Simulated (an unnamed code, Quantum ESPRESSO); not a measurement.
## Pb (Lead): phonons and their coupling to the electrons

How strong is the electron-phonon coupling in Pb (Lead)?

Method: DFT LDA, scalar-relativistic, plane waves, PseudoDojo norm-conserving pseudopotentials, in Quantum ESPRESSO 7.5.

## Step 1: Starting point

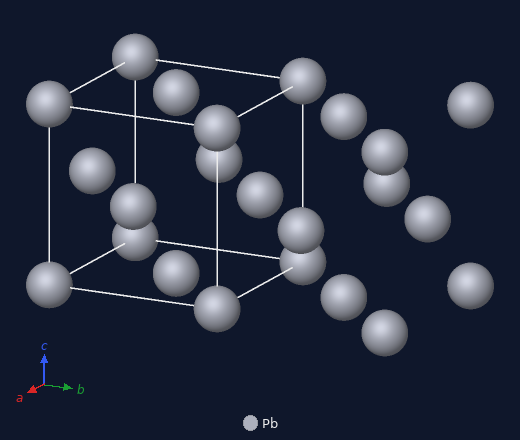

Start, viewed from a free direction; lead light grey. 1×2×1 cells are drawn. This picture shows the conventional cell, with its axes. Some periodic images of atoms are drawn too.

Coordinates:

```cif
data_structure
_symmetry_space_group_name_H-M 'Fm-3m'
_symmetry_Int_Tables_number 225
_cell_length_a 4.9500
_cell_length_b 4.9500
_cell_length_c 4.9500
_cell_angle_alpha 90.000
_cell_angle_beta 90.000
_cell_angle_gamma 90.000
_cell_volume 121.29
loop_
_atom_site_label
_atom_site_type_symbol
_atom_site_symmetry_multiplicity
_atom_site_Wyckoff_symbol
_atom_site_fract_x
_atom_site_fract_y
_atom_site_fract_z
_atom_site_occupancy
Pb1 Pb 4 a 0.00000 0.00000 0.00000 1
```

## Step 2: A probe with smearing

Before anything dear is run, a loose run with smearing shows whether this is a metal and how far the cell is from rest.

Contents of probe.in:

```
 &control
    calculation='scf',
    prefix='x',
    outdir='./tmp',
    pseudo_dir='./pseudo',
    tprnfor=.true.,
    tstress=.true.,
    verbosity='high',
 /
 &system
    ibrav=2,
    celldm(1)=9.35421991,
    nat=1,
    ntyp=1,
    ecutwfc=56.0,
    occupations='smearing',
    smearing='gaussian',
    degauss=0.01,
 /
 &electrons
    conv_thr=1.0d-07,
    mixing_beta=0.7,
    electron_maxstep=100,
 /
ATOMIC_SPECIES
 Pb    207.2000  Pb.upf
ATOMIC_POSITIONS crystal
 Pb     0.000000000   0.000000000   0.000000000
K_POINTS automatic
 6 6 6 0 0 0
```

Started as:

```
$ OMP_NUM_THREADS=1 mpirun -n 4 pw.x -nk 4 -in probe.in > probe.out
```

The program printed:

```text
[banners, grids, parts of the stress and lines that vanish by symmetry left out]
Program PWSCF v.7.5
     bravais-lattice index     =            2
     lattice parameter (alat)  =       9.3542  a.u.
[...]
kinetic-energy cutoff     =      56.0000  Ry
     charge density cutoff     =     224.0000  Ry
     scf convergence threshold =      1.0E-07
[...]
Exchange-correlation= SLA  PW   NOGX NOGC
                           (   1   4   0   0   0   0   0)
[...]
48 Sym. Ops., with inversion, found
[...]
(     0          1          0      )
                  (     0          0          1      )
[...]
(  0.0000000  1.0000000  0.0000000 )
                  (  0.0000000  0.0000000  1.0000000 )
[...]
(     1          0         -1      )
                  (     0          0         -1      )
[...]
(  1.0000000  0.0000000  0.0000000 )
                  (  0.0000000 -1.0000000  0.0000000 )
[...]
(     0          1         -1      )
                  (     0          1          0      )
[...]
( -1.0000000  0.0000000  0.0000000 )
                  (  0.0000000  1.0000000  0.0000000 )
[...]
number of k points=    16  Gaussian smearing, width (Ry)=  0.0100
[...]
End of self-consistent calculation
[...]
the Fermi energy is    11.1637 ev
!    total energy              =    -140.51593159 Ry
[...]
convergence has been achieved in   4 iterations
[...]
atom    1 type  1   force =     0.00000000    0.00000000    0.00000000
[...]
Total force =     0.000000     Total SCF correction =     0.000000
[...]
total   stress  (Ry/bohr**3)                   (kbar)     P=      -11.31
[...]
XML data file, charge density, pseudopotentials, collected wavefunctions

   JOB DONE.
```

Elapsed: 1 s, on 4 MPI ranks of Arm Neoverse V2, shared host.

Read from the output:

```yaml
volume_per_atom: 30.32 Å³
pressure: -1.131 GPa
gap_on_the_k_mesh: 0 eV
```

No gap opens on this mesh, so smearing is kept; the start stands at -1.1 GPa.

## Step 3: Relaxation

The harmonic expansion starts where the forces on the atoms vanish, and stress shifts the frequencies, so cell and atoms are relaxed with tight thresholds.

Contents of relax.in:

```
 &control
    calculation='vc-relax',
    prefix='x',
    outdir='./tmp',
    pseudo_dir='./pseudo',
    tprnfor=.true.,
    tstress=.true.,
    forc_conv_thr=2.0d-05,
    etot_conv_thr=1.0d-07,
    nstep=40,
 /
 &system
    ibrav=2,
    celldm(1)=9.35421991,
    nat=1,
    ntyp=1,
    ecutwfc=56.0,
    occupations='smearing',
    smearing='mv',
    degauss=0.02,
 /
 &electrons
    conv_thr=1.0d-11,
    mixing_beta=0.7,
    electron_maxstep=100,
 /
 &ions
 /
 &cell
    press_conv_thr=0.2,
 /
ATOMIC_SPECIES
 Pb    207.2000  Pb.upf
ATOMIC_POSITIONS crystal
 Pb     0.000000000   0.000000000   0.000000000
K_POINTS automatic
 14 14 14 0 0 0
```

Started as:

```
$ OMP_NUM_THREADS=1 mpirun -n 4 pw.x -nk 4 -in relax.in > relax.out
```

The program printed:

```text
[banners, grids, parts of the stress and lines that vanish by symmetry left out]
[banner, memory and clock lines left out]
Program PWSCF v.7.5

[...]
kinetic-energy cutoff     =      56.0000  Ry
     charge density cutoff     =     224.0000  Ry
     scf convergence threshold =      1.0E-11
[...]
energy convergence thresh.=      1.0E-07
     force convergence thresh. =      2.0E-05
     press convergence thresh. =      2.0E-01
     Exchange-correlation= SLA  PW   NOGX NOGC
                           (   1   4   0   0   0   0   0)
[...]
48 Sym. Ops., with inversion, found
[...]
number of k points=   104  Marzari-Vanderbilt smearing, width (Ry)=  0.0200
[...]
End of self-consistent calculation
[...]
the Fermi energy is    11.0666 ev
!    total energy              =    -140.52311219 Ry
[...]
convergence has been achieved in   8 iterations
[...]
atom    1 type  1   force =     0.00000000    0.00000000    0.00000000
     Total force =     0.000000     Total SCF correction =     0.000000
[...]
total   stress  (Ry/bohr**3)                   (kbar)     P=      -20.21
[...]
number of bfgs steps    =   0
[...]
CELL_PARAMETERS (alat=  9.35421991)
[...]
ATOMIC_POSITIONS (crystal)
Pb               0.0000000000        0.0000000000        0.0000000000
[...]
New effective cutoffs (rho, wfc):  223.51   56.38
[...]
End of self-consistent calculation
[...]
the Fermi energy is    11.2293 ev
!    total energy              =    -140.52336922 Ry
[...]
convergence has been achieved in   4 iterations
[...]
atom    1 type  1   force =     0.00000000    0.00000000    0.00000000
     Total force =     0.000000     Total SCF correction =     0.000000
[...]
total   stress  (Ry/bohr**3)                   (kbar)     P=      -15.73
[...]
number of bfgs steps    =   1
[...]
CELL_PARAMETERS (alat=  9.35421991)
[...]
ATOMIC_POSITIONS (crystal)
Pb               0.0000000000        0.0000000000        0.0000000000
[...]
New effective cutoffs (rho, wfc):  225.84   56.97
[...]
End of self-consistent calculation
[...]
the Fermi energy is    11.4777 ev
!    total energy              =    -140.52362767 Ry
[...]
convergence has been achieved in   6 iterations
[...]
atom    1 type  1   force =     0.00000000    0.00000000    0.00000000
     Total force =     0.000000     Total SCF correction =     0.000000
[...]
total   stress  (Ry/bohr**3)                   (kbar)     P=       -8.50
[...]
number of bfgs steps    =   2
[...]
CELL_PARAMETERS (alat=  9.35421991)
[...]
ATOMIC_POSITIONS (crystal)
Pb               0.0000000000        0.0000000000        0.0000000000
[...]
New effective cutoffs (rho, wfc):  228.56   57.65
[...]
End of self-consistent calculation
[...]
the Fermi energy is    11.7695 ev
!    total energy              =    -140.52372514 Ry
[...]
convergence has been achieved in   6 iterations
[...]
atom    1 type  1   force =     0.00000000    0.00000000    0.00000000
     Total force =     0.000000     Total SCF correction =     0.000000
[...]
total   stress  (Ry/bohr**3)                   (kbar)     P=        0.57
[...]
number of bfgs steps    =   3
[...]
CELL_PARAMETERS (alat=  9.35421991)
[...]
ATOMIC_POSITIONS (crystal)
Pb               0.0000000000        0.0000000000        0.0000000000
[...]
New effective cutoffs (rho, wfc):  228.39   57.61
[...]
End of self-consistent calculation
[...]
the Fermi energy is    11.7511 ev
!    total energy              =    -140.52372556 Ry
[...]
convergence has been achieved in   5 iterations
[...]
atom    1 type  1   force =     0.00000000    0.00000000    0.00000000
     Total force =     0.000000     Total SCF correction =     0.000000
[...]
total   stress  (Ry/bohr**3)                   (kbar)     P=       -0.02
[...]
number of bfgs steps    =   4
[...]
small trust_radius: resetting bfgs history
[...]
CELL_PARAMETERS (alat=  9.35421991)
[...]
ATOMIC_POSITIONS (crystal)
Pb               0.0000000000        0.0000000000        0.0000000000
[...]
New effective cutoffs (rho, wfc):  228.39   57.61
[...]
End of self-consistent calculation
[...]
the Fermi energy is    11.7513 ev
!    total energy              =    -140.52372556 Ry
[...]
convergence has been achieved in   2 iterations
[...]
atom    1 type  1   force =     0.00000000    0.00000000    0.00000000
     Total force =     0.000000     Total SCF correction =     0.000000
[...]
total   stress  (Ry/bohr**3)                   (kbar)     P=       -0.01
[...]
bfgs converged in   6 scf cycles and   5 bfgs steps
[...]
End of BFGS Geometry Optimization
     Final enthalpy           =    -140.5237255572 Ry
     File ./tmp/x.bfgs deleted, as requested
[...]
CELL_PARAMETERS (alat=  9.35421991)
[...]
ATOMIC_POSITIONS (crystal)
Pb               0.0000000000        0.0000000000        0.0000000000
[...]
Final scf calculation at the relaxed structure.
[...]
kinetic-energy cutoff     =      56.0000  Ry
     charge density cutoff     =     224.0000  Ry
     scf convergence threshold =      1.0E-13
[...]
press convergence thresh. =      2.0E-01
     Exchange-correlation= SLA  PW   NOGX NOGC
                           (   1   4   0   0   0   0   0)
[...]
48 Sym. Ops., with inversion, found
[...]
number of k points=   104  Marzari-Vanderbilt smearing, width (Ry)=  0.0200
[...]
c_bands:  1 eigenvalues not converged
     c_bands:  1 eigenvalues not converged
     c_bands:  1 eigenvalues not converged
     c_bands:  1 eigenvalues not converged
[...]
c_bands:  1 eigenvalues not converged
     c_bands:  1 eigenvalues not converged
[...]
End of self-consistent calculation
[...]
the Fermi energy is    11.7513 ev
!    total energy              =    -140.52372106 Ry
[...]
convergence has been achieved in   9 iterations
[...]
atom    1 type  1   force =     0.00000000    0.00000000    0.00000000
     Total force =     0.000000     Total SCF correction =     0.000000
[...]
total   stress  (Ry/bohr**3)                   (kbar)     P=        0.05
[...]
XML data file, charge density, pseudopotentials, collected wavefunctions
```

Run time: 17 s. Hardware: 4 MPI ranks.

Relaxation path:

```
step  energy less that of the first step (eV)  largest force (eV/Å)  pressure (GPa)  volume (Å³)
   1                                   0.0000                0.0000           -2.02        30.32
   2                                  -0.0035                0.0000           -1.57        30.01
   3                                  -0.0070                0.0000           -0.85        29.55
   4                                  -0.0083                0.0000            0.06        29.02
   5                                  -0.0083                0.0000            0.00        29.06
   6                                  -0.0083                0.0000            0.00        29.05
   7                                  -0.0083                0.0000            0.01        29.05
```

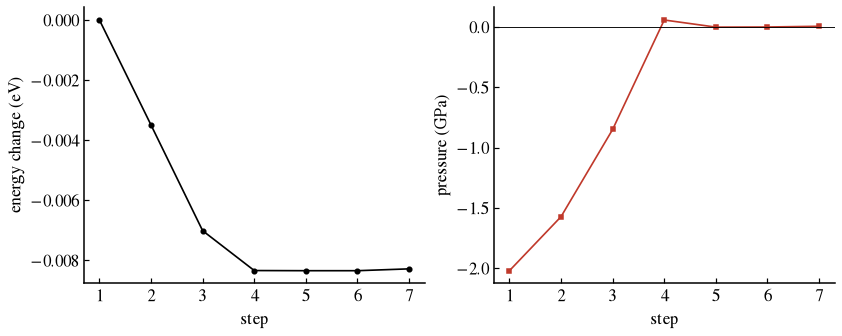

Energy and pressure along the relaxation.

```
conventional cell, symmetrised  before  after  change
                         a (Å)   4.950  4.880  -1.4 %
                         b (Å)   4.950  4.880  -1.4 %
                         c (Å)   4.950  4.880  -1.4 %
              volume (Å³/atom)   30.32  29.05  -4.2 %
```

The relaxed structure:

```xyz
1
Lattice="-2.4400 0.0000 2.4400 0.0000 2.4400 2.4400 -2.4400 2.4400 0.0000" Properties=species:S:1:pos:R:3 pbc="T T T"
Pb    0.0000    0.0000    0.0000
```

The last row of the table of steps is pw.x's closing run on a basis chosen anew for the final cell, so its energy can jump.

Numbers from this step:

| Property | Result |
| --- | --- |
| volume per atom | 29.05 Å³ |
| pressure | 0.005 GPa |

The volume changes by -4.2 % from the cell with which this run began.

## Step 4: Ground state

Perturbation theory inherits every error of the wavefunctions, so the threshold is set near the limit of the arithmetic. Smearing stays on, as the first look found no gap above 0.3 eV.

Contents of scf.in:

```
 &control
    calculation='scf',
    prefix='x',
    outdir='./tmp',
    pseudo_dir='./pseudo',
    tprnfor=.true.,
    tstress=.true.,
 /
 &system
    ibrav=2,
    celldm(1)=9.22199781,
    nat=1,
    ntyp=1,
    ecutwfc=56.0,
    occupations='smearing',
    smearing='mv',
    degauss=0.02,
 /
 &electrons
    conv_thr=1.0d-12,
    mixing_beta=0.7,
    electron_maxstep=100,
 /
ATOMIC_SPECIES
 Pb    207.2000  Pb.upf
ATOMIC_POSITIONS crystal
 Pb     0.000000000   0.000000000   0.000000000
K_POINTS automatic
 16 16 16 0 0 0
```

Started as:

```
$ OMP_NUM_THREADS=1 mpirun -n 4 pw.x -nk 4 -in scf.in > scf.out
```

The program printed:

```text
[banners, grids, parts of the stress and lines that vanish by symmetry left out]
[banner, memory and clock lines left out]
Program PWSCF v.7.5

[...]
kinetic-energy cutoff     =      56.0000  Ry
     charge density cutoff     =     224.0000  Ry
     scf convergence threshold =      1.0E-12
[...]
Exchange-correlation= SLA  PW   NOGX NOGC
                           (   1   4   0   0   0   0   0)
[...]
48 Sym. Ops., with inversion, found
[...]
number of k points=   145  Marzari-Vanderbilt smearing, width (Ry)=  0.0200
[...]
c_bands:  1 eigenvalues not converged
[...]
End of self-consistent calculation
[...]
the Fermi energy is    11.7387 ev
!    total energy              =    -140.52364899 Ry
[...]
convergence has been achieved in   8 iterations
[...]
atom    1 type  1   force =     0.00000000    0.00000000    0.00000000
     Total force =     0.000000     Total SCF correction =     0.000000
[...]
total   stress  (Ry/bohr**3)                   (kbar)     P=       -0.62
[...]
XML data file, charge density, pseudopotentials, collected wavefunctions
```

The job ended after 5.2 s (4 MPI ranks).

This step gave:

```
pressure : -0.062 GPa
```

The cell stands at -0.062 GPa, close enough for phonons.

## Step 5: Levels on a dense mesh

The coupling is a sum over pairs of states at the Fermi level and needs a much denser mesh than the density does.

scf_fit.in, as its differences from scf.in of step 4:

```diff
@@ -17,5 +17,6 @@
     degauss=0.02,
+    la2F=.true.,
  /
  &electrons
-    conv_thr=1.0d-12,
+    conv_thr=1.0d-10,
     mixing_beta=0.7,
@@ -28,2 +29,2 @@
 K_POINTS automatic
- 16 16 16 0 0 0
+ 32 32 32 0 0 0
```

Started as:

```
$ OMP_NUM_THREADS=1 mpirun -n 4 pw.x -nk 4 -in scf_fit.in > scf_fit.out
```

The program printed:

```text
[banners, grids, parts of the stress and lines that vanish by symmetry left out]
[banner, memory and clock lines left out]
Program PWSCF v.7.5

[...]
kinetic-energy cutoff     =      56.0000  Ry
     charge density cutoff     =     224.0000  Ry
     scf convergence threshold =      1.0E-10
[...]
Exchange-correlation= SLA  PW   NOGX NOGC
                           (   1   4   0   0   0   0   0)
[...]
48 Sym. Ops., with inversion, found
[...]
number of k points=   897  Marzari-Vanderbilt smearing, width (Ry)=  0.0200
[...]
c_bands:  1 eigenvalues not converged
     c_bands:  1 eigenvalues not converged
[...]
c_bands:  1 eigenvalues not converged
[...]
c_bands:  1 eigenvalues not converged
[...]
End of self-consistent calculation
[...]
the Fermi energy is    11.7494 ev
!    total energy              =    -140.52352793 Ry
[...]
convergence has been achieved in   6 iterations
[...]
atom    1 type  1   force =     0.00000000    0.00000000    0.00000000
     Total force =     0.000000     Total SCF correction =     0.000000
[...]
total   stress  (Ry/bohr**3)                   (kbar)     P=       -0.17
[...]
XML data file, charge density, pseudopotentials, collected wavefunctions
```

Elapsed: 22 s, on 4 MPI ranks.

This step gave:

- pressure: -0.017 GPa

## Step 6: Ground state

The run on the dense mesh left its levels for the electron-phonon sums; ph.x needs the ground state on the coarse mesh, so pw.x runs once more in the same folder.

scf.in is that of step 4.

Started as:

```
$ OMP_NUM_THREADS=1 mpirun -n 4 pw.x -nk 4 -in scf.in > scf.out
```

The program printed:

```text
[banners, grids, parts of the stress and lines that vanish by symmetry left out]
[banner, memory and clock lines left out]
Program PWSCF v.7.5

[...]
kinetic-energy cutoff     =      56.0000  Ry
     charge density cutoff     =     224.0000  Ry
     scf convergence threshold =      1.0E-12
[...]
Exchange-correlation= SLA  PW   NOGX NOGC
                           (   1   4   0   0   0   0   0)
[...]
48 Sym. Ops., with inversion, found
[...]
number of k points=   145  Marzari-Vanderbilt smearing, width (Ry)=  0.0200
[...]
c_bands:  1 eigenvalues not converged
[...]
End of self-consistent calculation
[...]
the Fermi energy is    11.7387 ev
!    total energy              =    -140.52364899 Ry
[...]
convergence has been achieved in   8 iterations
[...]
atom    1 type  1   force =     0.00000000    0.00000000    0.00000000
     Total force =     0.000000     Total SCF correction =     0.000000
[...]
total   stress  (Ry/bohr**3)                   (kbar)     P=       -0.62
[...]
XML data file, charge density, pseudopotentials, collected wavefunctions
```

Wall time 5.3 s (4 MPI ranks); 21 s of CPU time.

Numbers from this step:

| Property | Result |
| --- | --- |
| pressure | -0.062 GPa |

[end of part 1 of 4]

[Host names and launcher messages were left out of these logs when they were recorded.]

[Logs are printed without paths, hosts, clocks, repeated set-up lines and the standing remarks that a program may print on its own settings, such as how far it seeks lower states.]

[Hosts, paths, dates, database ids (printed as entryN), source tags and the programs' standing remarks are cut or masked in the printed files.]
